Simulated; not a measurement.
# Cu wire along [110], 8 atoms a period: bands by functional and under strain

Aim: is the Cu wire along [110], 8 atoms a period a metal or a semiconductor?

Main program and level: unnamed code; DFT PBE, plane waves, PAW; relaxation of a wire's period, in the first sound run; inputs show where later runs differ.

## (1) The structure

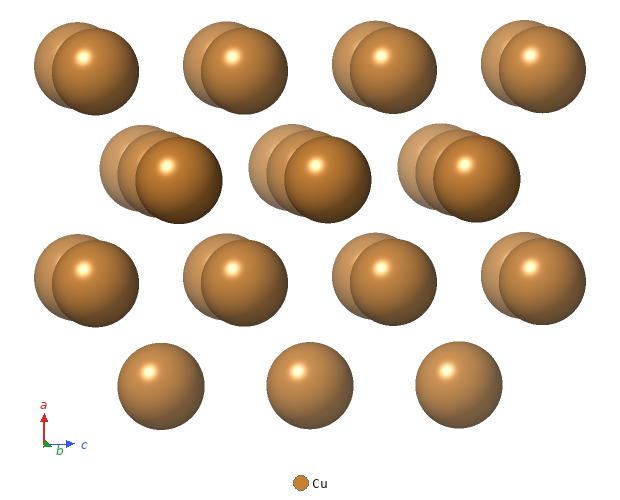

The cell as given, from the side, with the c axis across the page (copper orange). 1×1×3 cells are drawn. Some periodic images of atoms are drawn too.

The cell holds 8 atoms: 8 Cu. Cell: a = 12.245 Å, b = 11.934 Å, c = 2.567 Å, α = 90.0°, β = 90.0°, γ = 90.0°. Vacuum lies along a and b. The structure's axis is c.

## (2) Relaxing the period

Band widths follow the bond lengths, so the wire is relaxed first. The atoms and the third cell vector are free; the box across stays fixed as vacuum. A Fermi-Dirac smearing is set since the result may be a metal. The pressure printed is a third of the stress's trace over the whole box, vacuum included; only the stress along the axis is relaxed.

input.yaml

```yaml
crystal:
  lattice:
    - [12.245, 0.0, 0.0]
    - [0.0, 11.934, 0.0]
    - [0.0, 0.0, 2.5667976157]
  atoms:
    - { symbol: Cu, position: [0.425888118, 0.392441663, 0.0] }
    - { symbol: Cu, position: [0.722335647, 0.392441663, 0.0] }
    - { symbol: Cu, position: [0.277664353, 0.499983041, 0.5] }
    - { symbol: Cu, position: [0.574111882, 0.284900285, 0.5] }
    - { symbol: Cu, position: [0.574111882, 0.499983041, 0.5] }
    - { symbol: Cu, position: [0.574111882, 0.715065798, 0.5] }
    - { symbol: Cu, position: [0.425888118, 0.60752442, 0.0] }
    - { symbol: Cu, position: [0.722335647, 0.60752442, 0.0] }
kpoints:
  mp_grid: { grid: [1, 1, 32] }
scf:
  occupations: { method: fermi_dirac, width: 0.05 }
hamiltonian:
  xc: pbe
relax:
  cell: { fix: [a, b, alpha, beta, gamma] }
  max_steps: 60
```

The run is started by

```sh
> dft run input.yaml --threads 8 --pin off --max-ram 16384MiB --backend cpu --events-out ev --progress --plain --runs-dir out
```

Numbers of over 12 decimals in the logs are rounded to 6 here.

Log:

```text
Engine: dft, x86_64-unknown-linux-gnu
Pseudopotentials: kind: paw
Pseudopotential: Cu, paw, valence charge 19, recommended cutoff 420 eV (normal), Cu.paw
Functional definition: PBE
  parameter kappa = 0.804
  parameter beta = 0.066725
  exchange = pbe_x(kappa = kappa, mu = beta*pi^2/3)
  correlation = pbe_c(beta = beta)
Crystal: 8 atoms, lattice volume = 375.091 Å³
Basis set: ecut = 420 eV, 7375 PW (Γ), exchange–correlation on 180×160×36 points (8 copies of the dense FFT grid, shifted against one another)
Bands: 92, of which v1, the nominal top of the filled ones, is band 76 counted from 1 (75 counted from 0)
Symmetry: 4 space group operations
Space group: Pmm2 (ITA 25), of the structure as read, at distance tolerance 7.2e-5 Å
k-points: 17 of 32
Non-local potential: Cu, projectors of the file, l = 0: 3, l = 1: 2, l = 2: 3, l = 3: 1
PAW form: soft (Blöchl's): semilocal exchange-correlation on the pseudo side does not see the compensation charge
PAW one-centre angular grid: Cu, 590 points (default); XC on 64 Gauss nodes
Initial density: superposition of atomic densities (neutral atoms: chi_scale 0, normalization atom), corrected by the library's trained network
Initial wavefunctions: pseudopotential atomic-orbital guess
Functional: x = pbe(κ = 0.804, μ = 0.219515), c = pbe(β = 0.066725)
SCF iter   1: F=—  HF=-52995.922602 eV  |F-HF|=—  |Δ(HF+E_count)|=         —  Δρ=2.22e-3  dr2=3.50e-2  ethr=1.77e-3  ⟨swp⟩=7.2  Hψ=6350  notcnv=0  defer=38
preconditioner: auto → LDOS  [metal: Δε(μ)=0.101 eV  Ē_g=6.844 eV  σ=0.050 eV  W_gap=0.44  n_scr=68 (ndim 8)  ℏωp=18.0 eV  f_vac=0.645  D(μ)=2.14/eV (n_scr^D=8)  β→1.0]
SCF iter   2: F=—  HF=-52995.944697 eV  |F-HF|=—  |Δ(HF+E_count)|=   2.21e-2  Δρ=5.10e-3  dr2=7.00e-2  ethr=2.30e-5  ⟨swp⟩=2.7  Hψ=3264  notcnv=0  defer=153
SCF iter   3: F=—  HF=-52995.935908 eV  |F-HF|=—  |Δ(HF+E_count)|=   8.79e-3  Δρ=3.52e-3  dr2=2.70e-2  ethr=2.30e-5  ⟨swp⟩=2.0  Hψ=2822  notcnv=0  defer=153
SCF iter   4: F=—  HF=-52995.930220 eV  |F-HF|=—  |Δ(HF+E_count)|=   5.69e-3  Δρ=7.38e-4  dr2=1.52e-3  ethr=1.78e-5  ⟨swp⟩=2.0  Hψ=2229  notcnv=0  defer=153
SCF iter   5: F=—  HF=-52995.929894 eV  |F-HF|=—  |Δ(HF+E_count)|=   3.26e-4  Δρ=3.09e-4  dr2=2.31e-4  ethr=1.00e-6  ⟨swp⟩=2.0  Hψ=2662  notcnv=0  defer=153
SCF iter   6: F=—  HF=-52995.929860 eV  |F-HF|=—  |Δ(HF+E_count)|=   3.40e-5  Δρ=7.31e-5  dr2=1.87e-5  ethr=1.52e-7  ⟨swp⟩=2.0  Hψ=2123  notcnv=0  defer=153
SCF iter   7: F=—  HF=-52995.930055 eV  |F-HF|=—  |Δ(HF+E_count)|=   1.95e-4  Δρ=6.27e-5  dr2=1.09e-5  ethr=1.23e-8  ⟨swp⟩=2.0  Hψ=2179  notcnv=0  defer=153
SCF iter   8: F=—  HF=-52995.930055 eV  |F-HF|=—  |Δ(HF+E_count)|=   8.01e-7  Δρ=1.87e-5  dr2=1.12e-6  ethr=7.19e-9  ⟨swp⟩=2.0  Hψ=2034  notcnv=0  defer=153
SCF iter   9: F=-52995.930055 eV  HF=-52995.930055 eV  |F-HF|=5.36e-8  |Δ(HF+E_count)|=   2.22e-7  Δρ=4.39e-6  dr2=6.18e-8  ethr=6.58e-11  ⟨swp⟩=3.6  Hψ=6114  notcnv=0
SCF 1 converged in 9 iterations: F = -52995.930055 eV  dr2 = 6.18e-8
  greatest PAW one-centre occupation: 1.000 electrons in one spin orbital (limit 2), on the Cu atom at site 2 (counted from 0), in its partial waves of l = 0
relax step   1: F+E_penalty+E_count = -52995.93005493 eV  Δ(F+E_penalty+E_count) = +0.000e0 eV  max|allowed force component| = 6.533e-1 eV/Å  Δτ_max = 0.0000 Å  P = -1.920 GPa  Ω = 375.091 Å³  fix = [a, b, alpha, beta, gamma]  reactions: a -1.753, b -1.364 GPa  (9 SCF iters, dr2 threshold 1.00e-7 eV, accepted)
Crystal: 8 atoms, lattice volume = 369.419 Å³
Basis set: ecut = 420 eV, 7247 PW (Γ), exchange–correlation on 180×160×36 points (8 copies of the dense FFT grid, shifted against one another)
Initial density: handed on by an earlier stage of this run
Initial wavefunctions: those handed on with the density
iter 1 solved again at ethr=5.75e-5 eV; its pass at ethr=3.10e-3 eV (dr2=8.74e-2 eV) is discarded
SCF iter   1: F=—  HF=-52996.105538 eV  |F-HF|=—  |Δ(HF+E_count)|=         —  Δρ=6.27e-3  dr2=8.83e-2  ethr=5.75e-5  ⟨swp⟩=3.2  Hψ=7450  notcnv=0
preconditioner: auto → LDOS  [insulator: Δε(μ)=0.119 eV  Ē_g=6.970 eV  σ=0.050 eV  W_gap=0.53  n_scr=68 (ndim 8)  ℏωp=18.1 eV  f_vac=0.649  D(μ)=2.30/eV (n_scr^D=12)  ε∞_Penn≈7.8  β→1.0]
SCF iter   2: F=—  HF=-52996.193874 eV  |F-HF|=—  |Δ(HF+E_count)|=   8.83e-2  Δρ=1.52e-2  dr2=4.83e-1  ethr=5.75e-5  ⟨swp⟩=3.1  Hψ=3489  notcnv=0  recentre
SCF iter   3: F=—  HF=-52996.090074 eV  |F-HF|=—  |Δ(HF+E_count)|=   1.04e-1  Δρ=2.94e-3  dr2=1.88e-2  ethr=5.75e-5  ⟨swp⟩=2.4  Hψ=3166  notcnv=0  defer=160
SCF iter   4: F=—  HF=-52996.085999 eV  |F-HF|=—  |Δ(HF+E_count)|=   4.08e-3  Δρ=7.42e-4  dr2=1.18e-3  ethr=1.24e-5  ⟨swp⟩=2.0  Hψ=2197  notcnv=0  defer=160
SCF iter   5: F=—  HF=-52996.085782 eV  |F-HF|=—  |Δ(HF+E_count)|=   2.17e-4  Δρ=2.02e-4  dr2=7.19e-5  ethr=7.73e-7  ⟨swp⟩=2.1  Hψ=2142  notcnv=0  defer=160
SCF iter   6: F=—  HF=-52996.086000 eV  |F-HF|=—  |Δ(HF+E_count)|=   2.18e-4  Δρ=4.71e-5  dr2=4.97e-6  ethr=4.73e-8  ⟨swp⟩=2.0  Hψ=2225  notcnv=0  defer=160
SCF iter   7: F=—  HF=-52996.086005 eV  |F-HF|=—  |Δ(HF+E_count)|=   5.33e-6  Δρ=4.27e-5  dr2=4.40e-6  ethr=5.26e-10  ⟨swp⟩=5.0  Hψ=6205  notcnv=0
SCF iter   8: F=-52996.086005 eV  HF=-52996.086005 eV  |F-HF|=9.92e-8  |Δ(HF+E_count)|=   5.47e-7  Δρ=7.45e-6  dr2=1.98e-7  ethr=5.26e-10  ⟨swp⟩=3.0  Hψ=5707  notcnv=0
SCF 2 converged in 8 iterations: F = -52996.086005 eV  dr2 = 1.98e-7
relax step   2: F+E_penalty+E_count = -52996.08600468 eV  Δ(F+E_penalty+E_count) = -1.559e-1 eV  max|allowed force component| = 3.655e-1 eV/Å  Δτ_max = 0.0634 Å  P = -0.994 GPa  Ω = 369.419 Å³  energy of the carried Pulay correction = +1.072e-3 eV  fix = [a, b, alpha, beta, gamma]  reactions: a -0.901, b -0.672 GPa  (8 SCF iters, dr2 threshold 8.00e-7 eV, accepted)
Crystal: 8 atoms, lattice volume = 362.382 Å³
Basis set: ecut = 420 eV, 7055 PW (Γ), exchange–correlation on 180×160×36 points (8 copies of the dense FFT grid, shifted against one another)
iter 1 solved again at ethr=8.18e-5 eV; its pass at ethr=3.10e-3 eV (dr2=1.24e-1 eV) is discarded
SCF iter   1: F=—  HF=-52996.167065 eV  |F-HF|=—  |Δ(HF+E_count)|=         —  Δρ=7.56e-3  dr2=1.26e-1  ethr=8.18e-5  ⟨swp⟩=2.9  Hψ=7510  notcnv=0
preconditioner: auto → LDOS  [insulator: Δε(μ)=0.131 eV  Ē_g=7.155 eV  σ=0.050 eV  W_gap=0.57  n_scr=68 (ndim 8)  ℏωp=18.3 eV  f_vac=0.653  D(μ)=2.51/eV (n_scr^D=12)  ε∞_Penn≈7.5  β→1.0]
SCF iter   2: F=—  HF=-52996.272442 eV  |F-HF|=—  |Δ(HF+E_count)|=   1.05e-1  Δρ=1.70e-2  dr2=5.93e-1  ethr=8.18e-5  ⟨swp⟩=3.1  Hψ=3637  notcnv=0  recentre
SCF iter   3: F=—  HF=-52996.145332 eV  |F-HF|=—  |Δ(HF+E_count)|=   1.27e-1  Δρ=3.52e-3  dr2=2.63e-2  ethr=8.18e-5  ⟨swp⟩=2.5  Hψ=3155  notcnv=0  defer=162
SCF iter   4: F=—  HF=-52996.139781 eV  |F-HF|=—  |Δ(HF+E_count)|=   5.55e-3  Δρ=1.00e-3  dr2=2.21e-3  ethr=1.73e-5  ⟨swp⟩=2.0  Hψ=2236  notcnv=0  defer=162
SCF iter   5: F=—  HF=-52996.139393 eV  |F-HF|=—  |Δ(HF+E_count)|=   3.87e-4  Δρ=2.41e-4  dr2=1.04e-4  ethr=1.45e-6  ⟨swp⟩=2.2  Hψ=2137  notcnv=0  defer=162
SCF iter   6: F=—  HF=-52996.139672 eV  |F-HF|=—  |Δ(HF+E_count)|=   2.79e-4  Δρ=7.76e-5  dr2=1.37e-5  ethr=6.83e-8  ⟨swp⟩=2.1  Hψ=2320  notcnv=0  defer=162
SCF iter   7: F=—  HF=-52996.139677 eV  |F-HF|=—  |Δ(HF+E_count)|=   5.52e-6  Δρ=5.13e-5  dr2=6.52e-6  ethr=9.01e-9  ⟨swp⟩=2.0  Hψ=2649  notcnv=0  defer=162
SCF iter   8: F=-52996.139676 eV  HF=-52996.139677 eV  |F-HF|=4.81e-7  |Δ(HF+E_count)|=   5.27e-7  Δρ=1.36e-5  dr2=6.16e-7  ethr=5.26e-10  ⟨swp⟩=3.5  Hψ=6275  notcnv=0
SCF 3 converged in 8 iterations: F = -52996.139676 eV  dr2 = 6.16e-7
  greatest PAW one-centre occupation: 1.000 electrons in one spin orbital (limit 2), on the Cu atom at site 1 (counted from 0), in its partial waves of l = 0
relax step   3: F+E_penalty+E_count = -52996.13967645 eV  Δ(F+E_penalty+E_count) = -5.367e-2 eV  max|allowed force component| = 7.949e-2 eV/Å  Δτ_max = 0.0781 Å  P = +0.202 GPa  Ω = 362.382 Å³  energy of the carried Pulay correction = +2.426e-3 eV  fix = [a, b, alpha, beta, gamma]  reactions: a +0.153, b +0.126 GPa  (8 SCF iters, dr2 threshold 8.00e-7 eV, accepted)
[...]
relax step   4: F+E_penalty+E_count = -52996.12625286 eV  Δ(F+E_penalty+E_count) = +1.342e-2 eV  max|allowed force component| = 1.993e-1 eV/Å  Δτ_max = 0.1045 Å  P = -0.261 GPa  Ω = 363.412 Å³  energy of the carried Pulay correction = +2.226e-3 eV  fix = [a, b, alpha, beta, gamma]  (9 SCF iters, dr2 threshold 3.95e-7 eV, rejected (line search))
[...]
relax step   5: F+E_penalty+E_count = -52996.14253134 eV  Δ(F+E_penalty+E_count) = -2.855e-3 eV  max|allowed force component| = 4.457e-3 eV/Å  Δτ_max = 0.0164 Å  P = -0.043 GPa  Ω = 363.547 Å³  energy of the carried Pulay correction = +2.200e-3 eV  fix = [a, b, alpha, beta, gamma]  reactions: a -0.055, b -0.076 GPa  (14 SCF iters, accepted)
Initial wavefunctions: pseudopotential atomic-orbital guess (no wavefunctions were taken with the density)
iter 1 solved again at ethr=3.53e-6 eV; its pass at ethr=3.10e-3 eV (dr2=5.37e-3 eV) is discarded
SCF iter   1: F=—  HF=-52996.139348 eV  |F-HF|=—  |Δ(HF+E_count)|=         —  Δρ=6.10e-5  dr2=2.08e-6  ethr=3.53e-6  ⟨swp⟩=3.3  Hψ=10769  notcnv=0
eigensolver tolerance schedule: the retry pair's looser diagonalisation over-reported the residual by 2585.53 of it (diagonalisation noise at an unbounded share of the residual, at the tolerance the schedule requests for it); recorded, not acted on — ethr = c·dr2/N_el stays at c = 1.0e-1
preconditioner: auto → LDOS  [insulator: Δε(μ)=0.136 eV  Ē_g=7.183 eV  σ=0.050 eV  W_gap=0.59  n_scr=68 (ndim 8)  ℏωp=18.3 eV  f_vac=0.653  D(μ)=2.38/eV (n_scr^D=12)  ε∞_Penn≈7.5  β→1.0]
SCF iter   2: F=—  HF=-52996.139555 eV  |F-HF|=—  |Δ(HF+E_count)|=   2.08e-4  Δρ=1.65e-4  dr2=5.76e-5  ethr=1.37e-9  ⟨swp⟩=3.0  Hψ=3601  notcnv=0
SCF iter   3: F=—  HF=-52996.139553 eV  |F-HF|=—  |Δ(HF+E_count)|=   2.34e-6  Δρ=1.62e-4  dr2=5.27e-5  ethr=1.37e-9  ⟨swp⟩=3.0  Hψ=3584  notcnv=0
SCF iter   4: F=—  HF=-52996.139543 eV  |F-HF|=—  |Δ(HF+E_count)|=   1.02e-5  Δρ=5.90e-5  dr2=7.18e-6  ethr=1.37e-9  ⟨swp⟩=2.3  Hψ=2870  notcnv=0
SCF iter   5: F=—  HF=-52996.139541 eV  |F-HF|=—  |Δ(HF+E_count)|=   1.46e-6  Δρ=1.33e-5  dr2=3.70e-7  ethr=1.37e-9  ⟨swp⟩=2.0  Hψ=2710  notcnv=0
SCF iter   6: F=—  HF=-52996.139541 eV  |F-HF|=—  |Δ(HF+E_count)|=   8.38e-8  Δρ=2.09e-6  dr2=1.12e-8  ethr=2.43e-10  ⟨swp⟩=2.0  Hψ=2250  notcnv=0
SCF iter   7: F=—  HF=-52996.139541 eV  |F-HF|=—  |Δ(HF+E_count)|=  6.48e-10  Δρ=5.76e-7  dr2=7.78e-10  ethr=7.35e-12  ⟨swp⟩=2.0  Hψ=2839  notcnv=0
SCF iter   8: F=—  HF=-52996.139541 eV  |F-HF|=—  |Δ(HF+E_count)|=  1.53e-10  Δρ=2.40e-7  dr2=1.53e-10  ethr=1.00e-12  ⟨swp⟩=2.0  Hψ=2278  notcnv=0
SCF iter   9: F=-52996.139541 eV  HF=-52996.139541 eV  |F-HF|=1.67e-10  |Δ(HF+E_count)|=  1.46e-11  Δρ=6.61e-8  dr2=1.29e-11  ethr=1.00e-12  ⟨swp⟩=4.9  Hψ=5186  notcnv=0
SCF 6 converged in 9 iterations: F = -52996.139541 eV  dr2 = 1.29e-11
relax step   6: F+E_penalty+E_count = -52996.13954101 eV  Δ(F+E_penalty+E_count) = +2.990e-3 eV  max|allowed force component| = 4.657e-3 eV/Å  Δτ_max = 0.0000 Å  P = -0.033 GPa  Ω = 363.547 Å³  fix = [a, b, alpha, beta, gamma]  reactions: a -0.048, b -0.071 GPa  stress off target by 1.93e-2 GPa on what of the cell is left free  SCF on the basis re-selected at this cell (its energy is not comparable with the rows above)  (9 SCF iters)
basis re-selected at this cell: Δ(F+E_penalty+E_count) = +2.990e-3 eV, ΔP = +0.010 GPa vs the last step (what re-selecting the basis moved, of the pressure what is left beyond the Pulay correction that the steps carried, after the strain that the cell walked since its last selection, with what the two solves' SCF thresholds leave and, on support functions, any second-order correction that the steps lacked; it is no m [...]
SCF converged after 9 iterations
Free energy (F): -52996.139541 eV
Harris-Foulkes:  -52996.139541 eV  (|F-HF|=1.67e-10)
Internal energy: -52996.119648 eV  (E = F + TS)
E sigma→0 (E₀):  -52996.129594 eV
Entropy (-TS):   -0.019893 eV (-2.487 meV/atom)
Fermi energy:    1.082420 eV
--- Per-component energies (eV) ---
  E_band       = -5200.809726
  E_kinetic    = 2398.512622
  E_local      = -128652.907788  (includes V_loc(G=0)·N_el)
  E_nonlocal   = 3145.321786
  E_hartree    = 61239.741101
  E_xc         = -706.312104
  E_vxc        = -910.406352  (∫ρ·V_xc dr)
  E_paw        = -13327.868653  (= ΣΔE_a)
  E_vpaw       = -3660.815017  (= ΣTr[D̂ρ^β])
  E_aug_tail   = 0.002296  (compensation charges beyond the density's cutoff)
  E_ewald      = 22907.391093
  E_smearing   = -0.019893  (= −TS)
  E_closure    = -0.000000  (closes the sum)
  Σ components = -52996.139541   (vs F -52996.139541, Δ=0.00e0)
--- Forces (eV/Å), atoms counted from 1 ---
  atom   1  Cu    -0.00018707    -0.00417814     0.00000000
  atom   2  Cu    -0.00132176     0.00314867     0.00000000
  atom   3  Cu    -0.00465728     0.00000000     0.00000000
  atom   4  Cu     0.00172685     0.00003466     0.00000000
  atom   5  Cu     0.00422150     0.00000000     0.00000000
  atom   6  Cu     0.00172685    -0.00003466     0.00000000
  atom   7  Cu    -0.00018707     0.00417814     0.00000000
  atom   8  Cu    -0.00132176    -0.00314867     0.00000000
  max |Σ_I F_I| component: 2.64e-7 eV/Å
--- Stress (GPa, compression-positive) ---
       -0.048347       0.000000       0.000000
        0.000000      -0.070666       0.000000
        0.000000       0.000000       0.019339
  P = ⅓ Tr σ = -0.0332 GPa (-0.332 kbar)
--- Relaxed structure (5 steps of the walk, 4 accepted, 1 SCFs on fresh bases) ---
  F+E_penalty+E_count = -52996.13954101 eV   max|allowed force component| = 4.657e-3 eV/Å   (the final SCF, on the basis selected at the relaxed cell)
  cell:  # Å, volume = 363.5473 Å³
    - [12.245, 0.0, 0.0]
    - [0.0, 11.934, 0.0]
    - [0.0, 0.0, 2.487803]
  atoms:
    - { symbol: Cu, position: [0.425775, 0.389591, 0.0] }
    - { symbol: Cu, position: [0.717479, 0.394620, 0.0] }
    - { symbol: Cu, position: [0.289323, 0.499983, 0.500000] }
    - { symbol: Cu, position: [0.573711, 0.290116, 0.500000] }
    - { symbol: Cu, position: [0.573194, 0.499983, 0.500000] }
    - { symbol: Cu, position: [0.573711, 0.709850, 0.500000] }
    - { symbol: Cu, position: [0.425775, 0.610375, 0.0] }
    - { symbol: Cu, position: [0.717479, 0.605347, 0.0] }
```

Run time: 1.7 min. Hardware: 8 threads of Intel Xeon at 2.50GHz (Skylake/Cascade Lake), shared host; peak memory 1.7 GiB; 12 min of CPU time.

Relaxation path:

| step | energy less that of the first step (eV) | largest force component (eV/Å) | pressure (GPa) | volume (Å³) |
| --- | --- | --- | --- | --- |
| 1 | 0.0000 | 0.6533 | -1.92 | 375.09 |
| 2 | -0.1560 | 0.3655 | -0.99 | 369.42 |
| 3 | -0.2096 | 0.0795 | 0.20 | 362.38 |
| 4 | -0.1962 | 0.1993 | -0.26 | 363.41 |
| 5 | -0.2125 | 0.0045 | -0.04 | 363.55 |
| 6* | -0.2095 | 0.0047 | -0.03 | 363.55 |

Relaxation steps marked * repeat the geometry before them on a plane-wave basis chosen anew for their cell, so energy and pressure can jump there. Relaxation step 4 was tried and not accepted.

The run keeps the 4 symmetry operations that it works with, so distortions that break them were not tested.

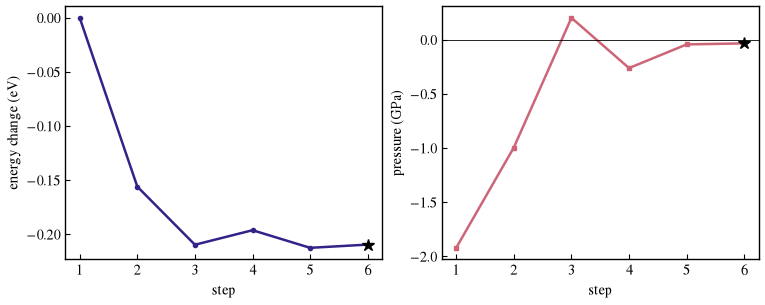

Energy and pressure along the relaxation. Stars mark steps on a basis chosen anew.

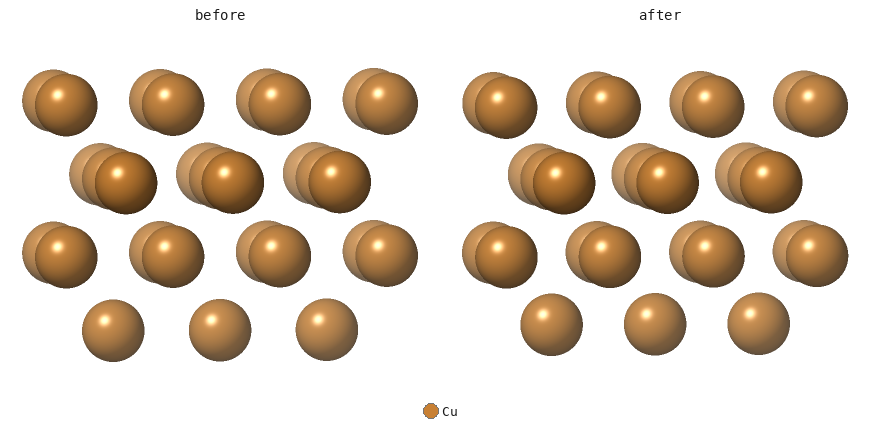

The structure before and after the relaxation, drawn at the same scale.

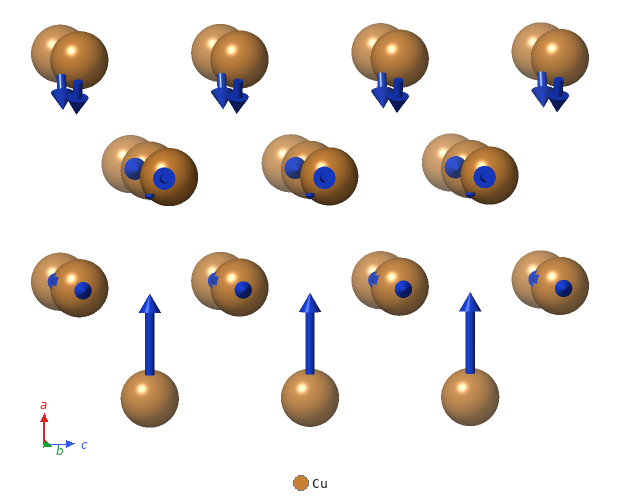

Displacements in the relaxation, exaggerated, measured against the changing cell; the longest in the cell stands for 0.14 Å. 1×1×3 cells are drawn. Some periodic images of atoms are drawn too.

| cell as run | before | after | change |
| --- | --- | --- | --- |
| c (Å) | 2.567 | 2.488 | -3.1 % |

The atoms that moved most (Å, along periodic axes as changes of fractional coordinates times the final cell, across vacuum about the mean position):

| atom | dx | dy | dz | length |
| --- | --- | --- | --- | --- |
| Cu3 | 0.143 | 0.000 | 0.000 | 0.143 |
| Cu8 | -0.059 | -0.026 | 0.000 | 0.065 |
| Cu2 | -0.059 | 0.026 | 0.000 | 0.065 |
| Cu6 | -0.005 | -0.062 | 0.000 | 0.062 |
| Cu4 | -0.005 | 0.062 | 0.000 | 0.062 |
| Cu1 | -0.001 | -0.034 | 0.000 | 0.034 |
| Cu7 | -0.001 | 0.034 | 0.000 | 0.034 |
| Cu5 | -0.011 | 0.000 | 0.000 | 0.011 |

Final coordinates:

```cif
data_structure
_symmetry_space_group_name_H-M 'P 1'
_symmetry_Int_Tables_number 1
_cell_length_a 12.2450
_cell_length_b 11.9340
_cell_length_c 2.4878
_cell_angle_alpha 90.000
_cell_angle_beta 90.000
_cell_angle_gamma 90.000
_cell_volume 363.55
loop_
_atom_site_label
_atom_site_type_symbol
_atom_site_fract_x
_atom_site_fract_y
_atom_site_fract_z
_atom_site_occupancy
Cu1 Cu 0.42578 0.38959 0.00000 1
Cu2 Cu 0.71748 0.39462 0.00000 1
Cu3 Cu 0.28932 0.49998 0.50000 1
Cu4 Cu 0.57371 0.29012 0.50000 1
Cu5 Cu 0.57319 0.49998 0.50000 1
Cu6 Cu 0.57371 0.70985 0.50000 1
Cu7 Cu 0.42578 0.61038 0.00000 1
Cu8 Cu 0.71748 0.60535 0.00000 1
```

Numbers from this step:

| Quantity | Value |
| --- | --- |
| energy at zero smearing | -52996.1296 eV |
| cell length along the wire | 2.488 Å |

The cell's length comes to 2.488 Å with spin left out.

(Continued in part 2 of 3.)

[Logs are printed without paths, hosts, clocks, repeated set-up lines and the standing remarks that a program may print on its own settings, such as how far it seeks lower states.]

[Hosts, paths, dates, database ids (printed as entryN), source tags and the programs' standing remarks are cut or masked in the printed files.]
